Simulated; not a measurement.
# ScCl₃ bilayer from above and from the side

ScCl₃ bilayer; a = 6.378 Å in the plane. Cell and atoms were relaxed with r²SCAN with D4 dispersion.

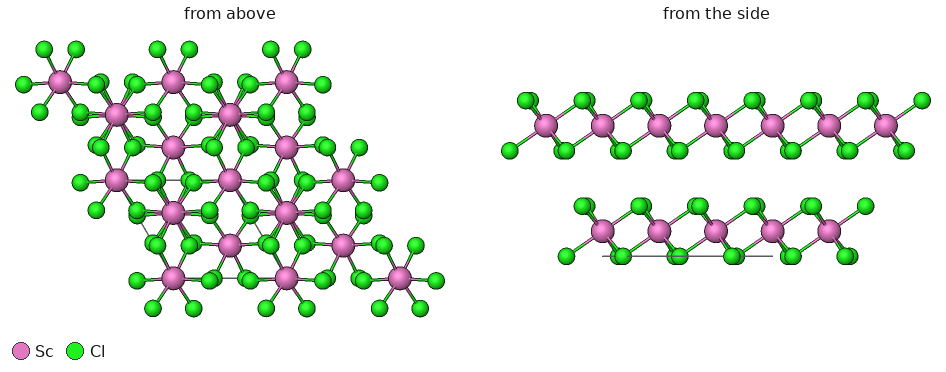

Two layers lie on one another. The gap between them, from the highest nuclei of one to the lowest of the next, measures 3.12 Å, and no bonds cross it. The closest atoms on its two sides are 3.73 Å apart. Around each Sc lie six Cl, at the corners of an octahedron, 2.49 Å away. Seen from above, the upper and lower neighbours of Sc show at different places, turned by about 60°, which tells the octahedron from a prism.

Cost of the run (cell relaxation, r2SCAN-D4, ScCl3, 16 atoms, k-mesh 6×6×1, cutoff 500 eV): 7.7 min of wall time on 4 threads of Arm Neoverse V1, shared host.
